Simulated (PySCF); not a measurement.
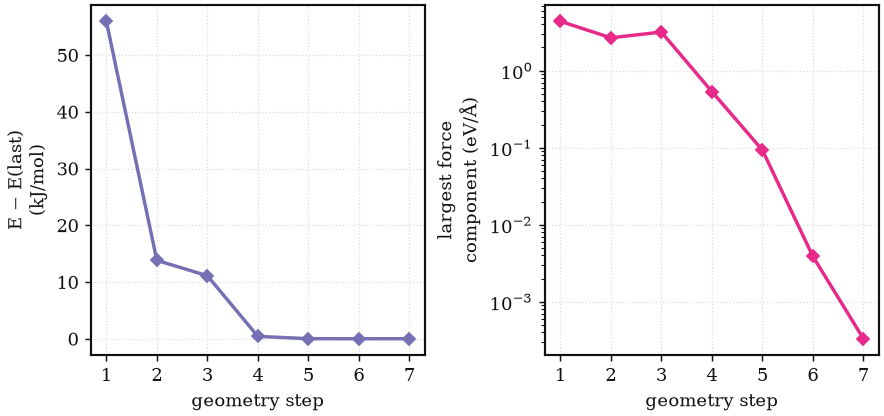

History of a geometry optimisation. NbO2- molecule (charge −1), multiplicity 3; UKS-based PBE0, Nb def2-TZVPD with ECP28, O def2-TZVPD; non-relativistic Hamiltonian with scalar-relativistic core potentials; density fitting (PySCF 2.14.0). The start has point group C2v, which is kept. A held symmetry can leave a saddle point.

The optimisation met its thresholds at geometry 7, counting the start as the first. The energy fell by about 56 kJ/mol from the first step to the last. The largest force component goes from about 4.4 eV/Å at the start to 3 × 10⁻⁴ eV/Å at the end.

Cost: the PySCF run behind this (3 atoms in its input) took 14 s of wall time on 8 threads (processor not recorded).
